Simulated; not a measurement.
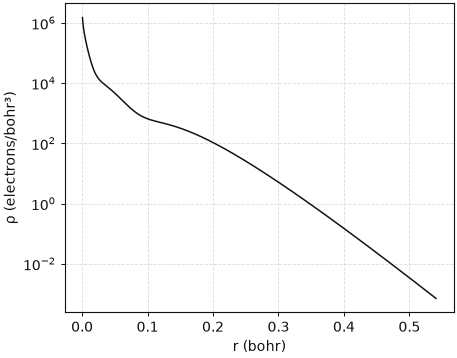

The Po⁶²⁺ ion; electrons: [Ar] 3d4 (open shells shared over both j by 2j + 1). Theory: Dirac Kohn-Sham, PBE, spin-unpolarised, spherical densities, point nucleus (computed with the in-house radial solver).

```
Z 84
configuration [Ar] 3d4
relativity Dirac
functional pbe,pbe
spin unpolarised
j_filling average
nucleus point
c 137.035999084
```

The plot shows the electron density ρ(r) on a logarithmic scale.

> What does the plot show?

The density falls from 1.5×10⁶ electrons/bohr³ at the inner end (r = 0.00060 bohr) to 0.001 at r = 0.532 bohr, a common measure of the size of an atom or ion. The steps in the slope mark the shells; the radial density has its minima at 0.021 and 0.098 bohr.

Timing: the run behind this took 0.11 s (wall time) on one thread (processor not recorded).
